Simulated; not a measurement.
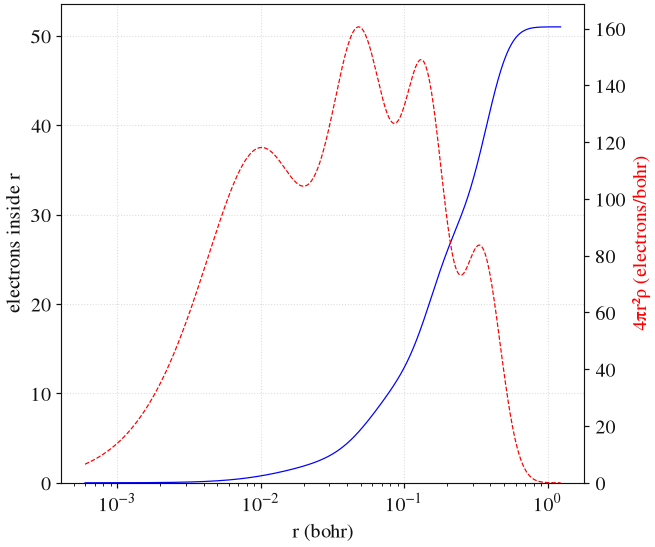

Po³³⁺ (Z = 84, 51 electrons); electrons: [Kr] 4d10 4f5 (high spin). The calculation used the in-house radial solver at this level: scalar-relativistic Kohn-Sham, LDA (Slater exchange, Perdew-Wang correlation), spin-polarised, spherical densities, finite nucleus.

```
Z 84
configuration [Kr] 4d10 4f5
relativity scalar-relativistic
functional lda,pw
spin polarised
nucleus finite rms 5.5628 fm
c 137.035999084
```

The plot shows the number of electrons inside radius r (solid) and the radial density 4πr²ρ (dashed).

**Read the plot.**

The count levels off at 51 electrons. Half of them lie within 0.195 bohr, 90 % within 0.468 bohr and 99 % within 0.671 bohr. The radial density has minima at 0.0199, 0.0859 and 0.249 bohr, where the count stands at 1.9, 11.0 and 29.8; these part the shells that the density resolves.

The run behind this took 0.25 s of wall time on one thread (processor not recorded).
